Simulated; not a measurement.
# PbSe: infrared lines

A single layer of PbSe with a square cell, 2.8 Å from its lowest to its highest nuclei, a = 4.279 Å in the plane. The modes were computed with LDA by linear response (a plane-wave cutoff of 420 eV and 8 × 8 × 1 k-points). Each line is drawn with a width of 4 cm⁻¹, chosen for the plot; the lines are those of transverse modes.

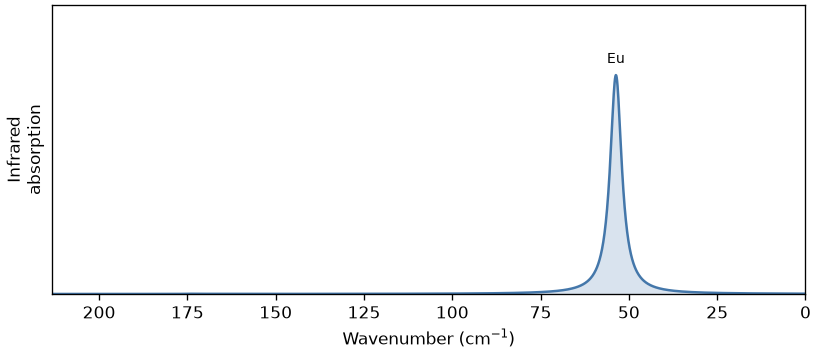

## Exercises

1. At which wavenumber is the strongest infrared line?
2. How many lines does the infrared spectrum show, counting those above 3 % of the strongest?

## Answers

1. 53.7 cm⁻¹.
2. One, although there are 9 optical modes at the zone centre.

| frequency (cm⁻¹) | modes | symmetry | infrared (strongest = 100) |
| --- | --- | --- | --- |
| 37.1 | 2 | Eg | 0 |
| 48.6 | 1 | A1g | 0 |
| 53.7 | 2 | Eu | 100 |
| 100.4 | 2 | Eg | 0 |
| 143.2 | 1 | A1g | 0 |
| 172.5 | 1 | A2u | 0.1 |

The run (DFPT phonons, LDA, PbSe, 4 atoms, k-mesh 8×8×1, cutoff 420 eV) took 1.9 min on 8 threads of Arm Neoverse V1, shared host.
